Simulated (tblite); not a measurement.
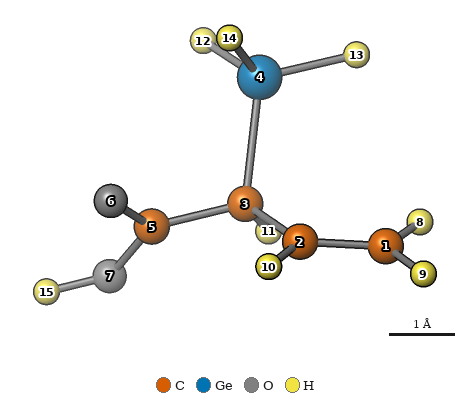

**Figure 1.** The input geometry (ball-and-stick view, seen at a tilt; atoms are numbered from 1 in the order of the input). Sticks mark near contacts. Bond lengths as drawn: C–C 1.32 to 1.53 Å, C–Ge 1.96 Å, C–H 1.08 to 1.11 Å, C–O 1.27 to 1.38 Å, Ge–H 1.54 to 1.56 Å and H–O 1.01 Å.

## Geometry relaxation of C4H8GeO2

System: C4H8GeO2, SMILES C=C[C@H]([GeH3])C(=O)O.
Method: GFN2-xTB geometry optimisation, gas phase (tblite 0.8.0).

## The input
```
{"job": {"xc": "GFN2-xTB", "basis": "xTB", "kind": "relax"}, "charge": 0, "multiplicity": 1}
C     -2.237600    -0.010400    -0.642400
C     -0.967900    -0.315000    -0.856600
C      0.058100    -0.256000     0.271100
Ge     0.452800     1.615800     0.698600
C      1.308900    -0.971700    -0.103500
O      1.991700    -0.580500    -1.096900
O      1.724200    -2.072100     0.622500
H     -2.588900     0.311400     0.341800
H     -2.952200    -0.069700    -1.458000
H     -0.661700    -0.635100    -1.837100
H     -0.377800    -0.738600     1.172700
H      1.494800     1.646900     1.852700
H     -0.847300     2.327000     1.173800
H      1.029600     2.320200    -0.547500
H      2.568900    -2.564100     0.386800
```

The first line tells a small driver script what to run in tblite; the rest is the geometry in Å.

Hardware: 1 CPU thread, shared host.

Command:
```bash
OMP_NUM_THREADS=1 python <driver script> task.json out
```

## Output
```
step      E/eV     max force
  0    -616.34031    4.289
  1    -616.50324    4.505
  2    -616.64922    0.959
  3    -616.69569    0.714
  4    -616.76738    0.656
  5    -616.78733    0.540
  6    -616.80996    0.301
  7    -616.81403    0.197
  8    -616.81793    0.213
  9    -616.82018    0.153
 10    -616.82218    0.123
 11    -616.82373    0.085
 12    -616.82486    0.095
 13    -616.82606    0.105
 14    -616.82722    0.101
 15    -616.82852    0.103
 16    -616.83009    0.111
 17    -616.83200    0.125
 18    -616.83402    0.145
 19    -616.83593    0.154
 20    -616.83771    0.151
 21    -616.83955    0.111
 22    -616.84155    0.128
 23    -616.84381    0.144
 24    -616.84651    0.194
 25    -616.84974    0.199
 26    -616.85288    0.143
 27    -616.85482    0.082
 28    -616.85583    0.071
 29    -616.85682    0.088
 30    -616.85820    0.113
 31    -616.86003    0.128
 32    -616.86211    0.104
 33    -616.86404    0.120
 34    -616.86575    0.090
 35    -616.86727    0.093
 36    -616.86846    0.103
 37    -616.86950    0.087
 38    -616.87043    0.074
 39    -616.87285    0.104
 40    -616.87449    0.113
 41    -616.87728    0.122
 42    -616.87988    0.146
 43    -616.88315    0.184
 44    -616.88585    0.231
 45    -616.88890    0.232
 46    -616.89095    0.101
 47    -616.89211    0.067
 48    -616.89279    0.074
 49    -616.89444    0.082
 50    -616.89542    0.057
 51    -616.89599    0.047
 52    -616.89628    0.046
 53    -616.89654    0.036
 54    -616.89679    0.043
 55    -616.89702    0.039
 56    -616.89723    0.047
 57    -616.89748    0.043
 58    -616.89781    0.038
 59    -616.89817    0.053
 60    -616.89848    0.066
 61    -616.89878    0.056
 62    -616.89913    0.044
 63    -616.89957    0.049
 64    -616.90003    0.055
 65    -616.90039    0.119
 66    -616.90065    0.041
 67    -616.90084    0.035
 68    -616.90102    0.034
 69    -616.90115    0.046
 70    -616.90133    0.037
 71    -616.90148    0.022
 72    -616.90156    0.020
 73    -616.90162    0.024
 74    -616.90168    0.023
 75    -616.90176    0.019
 76    -616.90186    0.022
 77    -616.90196    0.027
 78    -616.90205    0.026
 79    -616.90213    0.025
 80    -616.90221    0.025
 81    -616.90230    0.020
 82    -616.90239    0.026
 83    -616.90249    0.024
 84    -616.90262    0.029
 85    -616.90277    0.038
 86    -616.90295    0.048
 87    -616.90319    0.049
 88    -616.90347    0.042
 89    -616.90378    0.044
 90    -616.90409    0.049
 91    -616.90444    0.051
 92    -616.90483    0.048
 93    -616.90533    0.056
 94    -616.90570    0.043
 95    -616.90592    0.033
 96    -616.90601    0.034
 97    -616.90612    0.035
 98    -616.90627    0.038
 99    -616.90655    0.027
100    -616.90662    0.026
101    -616.90669    0.026
102    -616.90677    0.024
103    -616.90692    0.030
104    -616.90701    0.028
105    -616.90711    0.021
106    -616.90717    0.021
107    -616.90722    0.021
108    -616.90730    0.024
109    -616.90744    0.032
110    -616.90765    0.037
111    -616.90788    0.041
112    -616.90803    0.054
113    -616.90808    0.063
114    -616.90819    0.021
115    -616.90827    0.025
116    -616.90836    0.039
117    -616.90842    0.034
118    -616.90846    0.018
119    -616.90848    0.011
120    -616.90851    0.011
121    -616.90854    0.013
122    -616.90857    0.013
123    -616.90859    0.015
124    -616.90861    0.015
125    -616.90863    0.019
126    -616.90865    0.010
127    -616.90866    0.011
128    -616.90867    0.006
129    -616.90868    0.008
130    -616.90868    0.008
131    -616.90869    0.007
132    -616.90870    0.009
133    -616.90871    0.007
134    -616.90871    0.007
135    -616.90872    0.007
136    -616.90872    0.006
137    -616.90873    0.009
138    -616.90874    0.009
139    -616.90876    0.013
140    -616.90878    0.015
141    -616.90880    0.017
142    -616.90882    0.016
143    -616.90885    0.018
144    -616.90889    0.013
145    -616.90893    0.015
146    -616.90897    0.012
147    -616.90901    0.025
148    -616.90904    0.016
149    -616.90907    0.017
150    -616.90909    0.013
151    -616.90913    0.016
152    -616.90915    0.019
153    -616.90918    0.019
154    -616.90920    0.014
155    -616.90921    0.008
156    -616.90921    0.010
157    -616.90922    0.008
158    -616.90923    0.008
159    -616.90923    0.007
160    -616.90924    0.003
161    -616.90924    0.002
```

## Trajectory as extended XYZ (Å, eV, eV/Å), 12 frames, from step=0 to step=161
```
15
Properties=species:S:1:pos:R:3:forces:R:3 step=0 energy=-616.34031
C    -2.2376   -0.0104   -0.6424   -0.0820   0.0860   0.0100
C    -0.9679   -0.3150   -0.8566    0.0110   0.0510   0.7220
C     0.0581   -0.2560    0.2711   -0.5330  -1.5570   0.1700
Ge    0.4528    1.6158    0.6986    0.5370   0.9440   0.0570
C     1.3089   -0.9717   -0.1035    3.1210   0.1440  -2.9380
O     1.9917   -0.5805   -1.0969   -1.9960  -1.2270   3.0870
O     1.7242   -2.0721    0.6225   -0.3900   0.7300  -0.2760
H    -2.5889    0.3114    0.3418    0.0480  -0.1650  -0.4730
H    -2.9522   -0.0697   -1.4580    0.0780   0.0720   0.3720
H    -0.6617   -0.6351   -1.8371    0.3450   0.0290  -0.0020
H    -0.3778   -0.7386    1.1727    0.1640   0.1760  -0.3780
H     1.4948    1.6469    1.8527   -0.4320   0.0600  -0.4640
H    -0.8473    2.3270    1.1738    0.5830  -0.3690  -0.2490
H     1.0296    2.3202   -0.5475   -0.2720  -0.2540   0.6020
H     2.5689   -2.5641    0.3868   -1.1820   1.2790  -0.2390
15
Properties=species:S:1:pos:R:3:forces:R:3 step=14 energy=-616.82722
C    -2.2414   -0.0174   -0.6467   -0.0040   0.0000   0.0230
C    -0.9700   -0.3283   -0.8251   -0.0310   0.0160  -0.0160
C     0.0394   -0.3100    0.2793   -0.0310  -0.0350  -0.0060
Ge    0.5032    1.5947    0.6899    0.0030  -0.0610  -0.0280
C     1.3061   -0.9659   -0.1356    0.0160   0.0680   0.0730
O     1.9929   -0.6040   -1.0571    0.0020  -0.0300  -0.0200
O     1.6391   -2.0002    0.6500    0.0230   0.0410  -0.0690
H    -2.6073    0.2698    0.3267   -0.0580  -0.0270   0.0110
H    -2.9601   -0.0441   -1.4474    0.0330  -0.0010   0.0030
H    -0.5933   -0.6074   -1.7992    0.0140   0.0470  -0.0230
H    -0.3454   -0.8056    1.1726   -0.0510   0.0420   0.0190
H     1.4958    1.6667    1.8128    0.0120  -0.0010  -0.0280
H    -0.7694    2.2555    1.1246    0.0240   0.0100  -0.0020
H     1.0344    2.2979   -0.5117    0.0100  -0.0560   0.0290
H     2.4716   -2.3938    0.3451    0.0370  -0.0120   0.0350
15
Properties=species:S:1:pos:R:3:forces:R:3 step=29 energy=-616.85682
C    -2.3013   -0.0603   -0.6527    0.0230  -0.0180  -0.0030
C    -1.0053   -0.2639   -0.8149    0.0000   0.0180   0.0100
C    -0.0184   -0.3440    0.3027    0.0140   0.0380  -0.0080
Ge    0.5599    1.5423    0.6755   -0.0060  -0.0480  -0.0010
C     1.2685   -0.9617   -0.1056   -0.0700  -0.0410  -0.0350
O     1.9220   -0.5997   -1.0539   -0.0330   0.0000  -0.0260
O     1.6925   -1.9338    0.7125    0.0010   0.0700  -0.0050
H    -2.7477    0.0457    0.3230    0.0140  -0.0440   0.0310
H    -2.9695   -0.0031   -1.4944   -0.0040   0.0030   0.0080
H    -0.5834   -0.3456   -1.8068    0.0500  -0.0080  -0.0140
H    -0.4333   -0.8310    1.1871    0.0430   0.0200  -0.0550
H     1.5901    1.6015    1.7644    0.0040  -0.0200   0.0090
H    -0.6643    2.2879    1.1066    0.0070   0.0500  -0.0010
H     1.1254    2.1196   -0.5734   -0.0280   0.0290   0.0260
H     2.5604   -2.2458    0.4082   -0.0140  -0.0490   0.0630
15
Properties=species:S:1:pos:R:3:forces:R:3 step=43 energy=-616.88315
C    -2.3362   -0.1685   -0.6739    0.0550   0.0910   0.0630
C    -1.0259   -0.1732   -0.8455   -0.0140   0.0320  -0.1120
C    -0.0464   -0.3078    0.2640    0.0080  -0.0700  -0.0760
Ge    0.6129    1.5308    0.6902    0.0230   0.0230   0.0220
C     1.2186   -0.9729   -0.1391    0.1160  -0.0420  -0.0890
O     1.8069   -0.7951   -1.1772   -0.1190  -0.0210   0.1310
O     1.7072   -1.7572    0.8361   -0.0140  -0.0060  -0.0010
H    -2.7605   -0.2887    0.3142   -0.0740  -0.0020  -0.1680
H    -3.0091   -0.0178   -1.5027   -0.0150  -0.0990   0.1270
H    -0.5862   -0.0457   -1.8278   -0.0070  -0.0140   0.0470
H    -0.4706   -0.8011    1.1366   -0.0090   0.0230   0.0530
H     1.6759    1.4811    1.7410    0.0090   0.0170   0.0680
H    -0.5374    2.3784    1.1477    0.0420  -0.0600   0.0030
H     1.1930    2.0965   -0.5541    0.0200   0.0740  -0.0520
H     2.5534   -2.1508    0.5684   -0.0220   0.0550  -0.0170
15
Properties=species:S:1:pos:R:3:forces:R:3 step=58 energy=-616.89781
C    -2.3472   -0.2163   -0.6929   -0.0200   0.0040  -0.0030
C    -1.0414   -0.1244   -0.8685   -0.0020  -0.0290   0.0070
C    -0.0545   -0.2784    0.2310    0.0290   0.0100  -0.0040
Ge    0.6756    1.5296    0.6972    0.0220   0.0060  -0.0080
C     1.1827   -1.0008   -0.1582    0.0280   0.0130   0.0110
O     1.7253   -0.9540   -1.2313   -0.0290  -0.0070   0.0020
O     1.7113   -1.6653    0.8861    0.0080   0.0180  -0.0110
H    -2.7744   -0.4259    0.2747   -0.0090   0.0020   0.0070
H    -3.0401   -0.0930   -1.5060   -0.0160   0.0000  -0.0220
H    -0.6192    0.0769   -1.8445    0.0240  -0.0170   0.0240
H    -0.4885   -0.7332    1.1225   -0.0050   0.0040  -0.0230
H     1.7239    1.4407    1.7635   -0.0020  -0.0170  -0.0070
H    -0.4672    2.3580    1.1921   -0.0140   0.0280   0.0130
H     1.2570    2.1709   -0.5188   -0.0020  -0.0200   0.0240
H     2.5522   -2.0768    0.6313   -0.0110   0.0060  -0.0110
15
Properties=species:S:1:pos:R:3:forces:R:3 step=73 energy=-616.90162
C    -2.3623   -0.2389   -0.7141    0.0010   0.0040   0.0060
C    -1.0548   -0.1257   -0.8651   -0.0070   0.0000  -0.0060
C    -0.0705   -0.2643    0.2384   -0.0030   0.0050  -0.0070
Ge    0.6960    1.5261    0.7150    0.0000   0.0110   0.0070
C     1.1601   -0.9941   -0.1604   -0.0060  -0.0080  -0.0080
O     1.6481   -1.0144   -1.2598    0.0050  -0.0100   0.0090
O     1.7481   -1.5840    0.8972   -0.0030   0.0070  -0.0230
H    -2.8079   -0.4500    0.2452    0.0050   0.0070   0.0030
H    -3.0400   -0.1321   -1.5435    0.0070   0.0020   0.0070
H    -0.6180    0.0734   -1.8349   -0.0010  -0.0040  -0.0060
H    -0.5020   -0.7131    1.1336   -0.0010  -0.0070  -0.0060
H     1.7416    1.3829    1.7757    0.0020  -0.0020   0.0060
H    -0.4137    2.3938    1.2230   -0.0040  -0.0020  -0.0020
H     1.3003    2.1647   -0.4908   -0.0030  -0.0130   0.0040
H     2.5705   -2.0161    0.6186    0.0090   0.0120   0.0150
15
Properties=species:S:1:pos:R:3:forces:R:3 step=87 energy=-616.90319
C    -2.3699   -0.2226   -0.7163    0.0280  -0.0110   0.0040
C    -1.0621   -0.1278   -0.8780    0.0230  -0.0430   0.0030
C    -0.0780   -0.2708    0.2254    0.0140  -0.0120   0.0130
Ge    0.6949    1.5093    0.7305   -0.0020  -0.0090  -0.0010
C     1.1558   -0.9976   -0.1710   -0.0090  -0.0090  -0.0010
O     1.6238   -1.0604   -1.2766    0.0050   0.0010  -0.0250
O     1.7750   -1.5292    0.9005    0.0000   0.0160   0.0180
H    -2.8037   -0.4118    0.2524   -0.0260   0.0070   0.0100
H    -3.0557   -0.1285   -1.5399    0.0080   0.0240  -0.0010
H    -0.6230    0.0432   -1.8521   -0.0210   0.0140  -0.0020
H    -0.5096   -0.7290    1.1160   -0.0080   0.0060  -0.0010
H     1.7289    1.3551    1.7999   -0.0030  -0.0120   0.0140
H    -0.4079    2.3923    1.2248   -0.0150  -0.0050  -0.0040
H     1.3211    2.1358   -0.4679    0.0140   0.0280  -0.0240
H     2.6060   -1.9500    0.6304   -0.0080   0.0030  -0.0050
15
Properties=species:S:1:pos:R:3:forces:R:3 step=102 energy=-616.90677
C    -2.3722   -0.1467   -0.6986   -0.0060  -0.0170  -0.0020
C    -1.0659   -0.1815   -0.8933    0.0020  -0.0040  -0.0110
C    -0.0714   -0.3124    0.2002    0.0050  -0.0040   0.0000
Ge    0.6651    1.4737    0.7407    0.0180   0.0040   0.0150
C     1.1758   -1.0135   -0.1946    0.0030  -0.0030  -0.0040
O     1.6119   -1.1360   -1.3080   -0.0140  -0.0110   0.0070
O     1.8529   -1.4368    0.8927    0.0020  -0.0010   0.0030
H    -2.8008   -0.2245    0.2884    0.0020   0.0090   0.0010
H    -3.0649   -0.0515   -1.5161   -0.0100   0.0080  -0.0050
H    -0.6449   -0.1159   -1.8875    0.0120   0.0140   0.0000
H    -0.4960   -0.7733    1.0928    0.0130  -0.0060   0.0120
H     1.6379    1.3036    1.8650   -0.0090   0.0150  -0.0040
H    -0.4748    2.3375    1.1822   -0.0110   0.0050  -0.0050
H     1.3517    2.1299   -0.4122   -0.0060  -0.0060   0.0050
H     2.6912   -1.8446    0.6265   -0.0010  -0.0020  -0.0120
15
Properties=species:S:1:pos:R:3:forces:R:3 step=117 energy=-616.90842
C    -2.3675   -0.1239   -0.6975   -0.0010   0.0070   0.0000
C    -1.0621   -0.1873   -0.8913    0.0080   0.0020  -0.0010
C    -0.0658   -0.3267    0.2009    0.0020   0.0100  -0.0010
Ge    0.6523    1.4632    0.7571    0.0000  -0.0030  -0.0160
C     1.1745   -1.0350   -0.2048    0.0010  -0.0080  -0.0100
O     1.5615   -1.2302   -1.3257    0.0000   0.0020   0.0340
O     1.9028   -1.3813    0.8781    0.0000   0.0070  -0.0130
H    -2.7980   -0.1803    0.2901    0.0020  -0.0090   0.0010
H    -3.0575   -0.0180   -1.5163   -0.0020   0.0010   0.0040
H    -0.6393   -0.1337   -1.8856    0.0000  -0.0030  -0.0010
H    -0.4864   -0.7944    1.0925    0.0010   0.0060  -0.0010
H     1.5952    1.3196    1.9080   -0.0010  -0.0060   0.0070
H    -0.5085    2.3222    1.1519   -0.0040   0.0030   0.0000
H     1.3644    2.1184   -0.3818   -0.0040  -0.0070   0.0050
H     2.7301   -1.8048    0.6025   -0.0030  -0.0010  -0.0070
15
Properties=species:S:1:pos:R:3:forces:R:3 step=131 energy=-616.90869
C    -2.3674   -0.1253   -0.6988    0.0030   0.0000   0.0000
C    -1.0619   -0.1814   -0.8942   -0.0010   0.0000   0.0000
C    -0.0661   -0.3247    0.1978   -0.0010  -0.0040   0.0010
Ge    0.6540    1.4604    0.7616   -0.0010   0.0030   0.0050
C     1.1697   -1.0421   -0.2062    0.0030   0.0060   0.0010
O     1.5390   -1.2752   -1.3253    0.0000  -0.0010  -0.0010
O     1.9186   -1.3494    0.8746   -0.0030  -0.0010  -0.0040
H    -2.7955   -0.1963    0.2889   -0.0020   0.0000   0.0000
H    -3.0597   -0.0128   -1.5149    0.0000  -0.0020   0.0020
H    -0.6393   -0.1178   -1.8879   -0.0020   0.0000  -0.0030
H    -0.4902   -0.7905    1.0885    0.0000  -0.0030   0.0030
H     1.5839    1.3101    1.9224   -0.0020   0.0010  -0.0020
H    -0.5071    2.3248    1.1457    0.0030  -0.0010  -0.0040
H     1.3779    2.1119   -0.3712    0.0060   0.0010   0.0010
H     2.7398   -1.7836    0.5972   -0.0020   0.0000   0.0000
15
Properties=species:S:1:pos:R:3:forces:R:3 step=146 energy=-616.90897
C    -2.3735   -0.1204   -0.6937   -0.0010  -0.0030   0.0020
C    -1.0694   -0.1872   -0.8956    0.0050   0.0100   0.0000
C    -0.0679   -0.3285    0.1915    0.0020  -0.0020   0.0020
Ge    0.6552    1.4503    0.7754    0.0050  -0.0050  -0.0100
C     1.1667   -1.0453   -0.2182   -0.0060  -0.0100   0.0030
O     1.5074   -1.3292   -1.3342   -0.0040   0.0070  -0.0070
O     1.9509   -1.2912    0.8542    0.0030   0.0000   0.0020
H    -2.7978   -0.1829    0.2962    0.0010   0.0030   0.0030
H    -3.0691   -0.0075   -1.5070    0.0020  -0.0040   0.0020
H    -0.6536   -0.1330   -1.8924    0.0040   0.0020  -0.0080
H    -0.4890   -0.8001    1.0808    0.0020  -0.0010   0.0050
H     1.5284    1.2950    1.9784   -0.0120  -0.0010   0.0010
H    -0.5075    2.3387    1.0915   -0.0030   0.0060   0.0070
H     1.4476    2.0818   -0.3232    0.0020  -0.0020  -0.0040
H     2.7672   -1.7325    0.5743    0.0010   0.0000   0.0020
15
Properties=species:S:1:pos:R:3:forces:R:3 step=161 energy=-616.90924
C    -2.3785   -0.1345   -0.6889    0.0010  -0.0010   0.0000
C    -1.0740   -0.1803   -0.8935    0.0000  -0.0010   0.0010
C    -0.0703   -0.3239    0.1911    0.0010   0.0020   0.0010
Ge    0.6627    1.4510    0.7746    0.0000  -0.0010   0.0010
C     1.1624   -1.0416   -0.2226    0.0000   0.0010   0.0000
O     1.4992   -1.3243   -1.3400    0.0000   0.0000  -0.0010
O     1.9509   -1.2857    0.8472    0.0010   0.0010   0.0010
H    -2.7999   -0.2150    0.3010    0.0000   0.0010   0.0010
H    -3.0772   -0.0208   -1.4994    0.0000  -0.0010   0.0000
H    -0.6600   -0.1084   -1.8902    0.0000   0.0010   0.0000
H    -0.4896   -0.7953    1.0815   -0.0020  -0.0010  -0.0010
H     1.4952    1.2923    2.0052    0.0010  -0.0020   0.0010
H    -0.4916    2.3636    1.0528   -0.0010   0.0000  -0.0020
H     1.4989    2.0566   -0.3060   -0.0010   0.0000  -0.0010
H     2.7673   -1.7257    0.5653   -0.0010  -0.0010   0.0000
```

## Summary

| quantity | value |
| --- | --- |
| outcome | converged |
| total energy | −616.9092 eV |
| wall time | 0.94 s |
| peak memory | 0.18 GiB |

Hardware: one thread of Arm Neoverse V1. The machine was shared with other jobs.
